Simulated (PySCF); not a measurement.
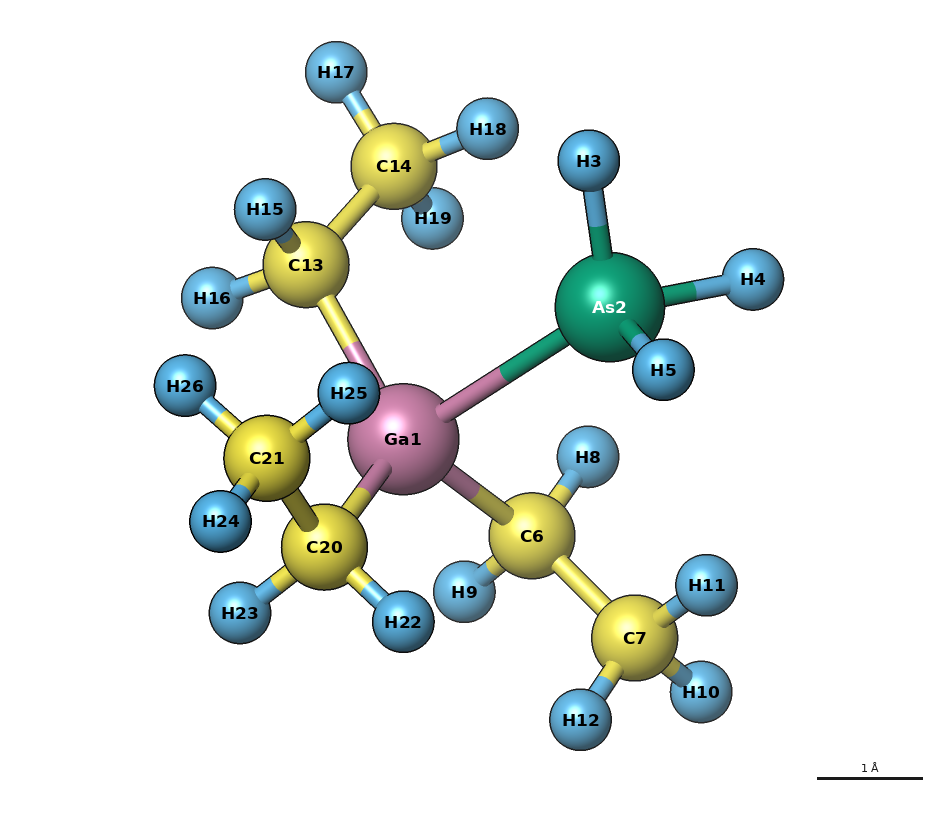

The computed structure is the end point of a PBE0-D3(BJ)/def2-SVP optimisation. No frequency run is at hand to confirm it as a minimum.

### What is the geometry at C7?

C7 has 4 neighbours (C6 at 1.52, H10 at 1.10, H11 at 1.10, H12 at 1.10 Å); the arrangement is tetrahedral.

### How are the neighbours of atom 20 arranged?

C20 has 4 neighbours (Ga1 at 2.00, C21 at 1.52, H22 at 1.10, H23 at 1.11 Å); the arrangement is tetrahedral.

### Describe the coordination of atom 6.

C6 has 4 neighbours (Ga1 at 2.00, C7 at 1.52, H8 at 1.10, H9 at 1.11 Å); the arrangement is tetrahedral.

### Describe the coordination of atom 21.

C21 has 4 neighbours (C20 at 1.52, H24 at 1.10, H25 at 1.10, H26 at 1.10 Å); the arrangement is tetrahedral.

### Which bond is the longest?

Ga1–As2, 2.755 Å.

### What is the dihedral angle C20–Ga1–C6–C7?

39° in size, that is gauche.

Time and hardware: the PBE0-D3(BJ)/def2-SVP geometry optimisation behind this (26 atoms in its input) took 9.8 min of wall time on 2 threads of Intel Xeon Platinum 8175M, with a peak memory of 1.7 GiB. The host was shared with other jobs.
